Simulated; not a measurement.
# Layer-resolved density of states of N/Al(100)

The density of states of N/Al(100), projected onto the atoms of each layer (PBE, 6 × 6 k-points in the plane). Symbols along the top name the layers, the dashed line is the Fermi level. The brightest or darkest 1 % of values share one colour.

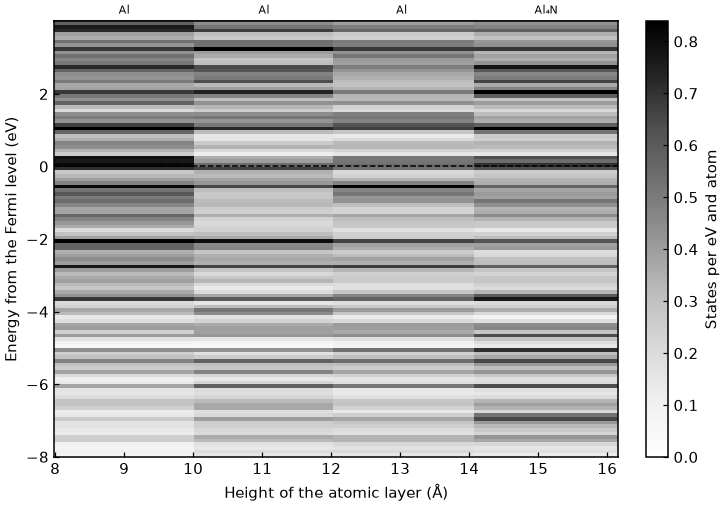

Within 1 eV of the Fermi level the Al layer at 9.0 Å has the most states, 0.52 per eV and atom, and the Al layer at 11.0 Å the fewest, 0.34. There is one N atom to 32.8 Å² of surface. N sits on the upper face alone, in hollows; whether it would rather sit elsewhere isn't told here. The lower face is bare.

Values given without a source come from calculations.

The run (relaxation of atoms and DOS, PBE, Al16N, 17 atoms, k-mesh 6×6×1, cutoff 420 eV) took 2.1 min on 2 threads of Arm Neoverse V1, shared host.
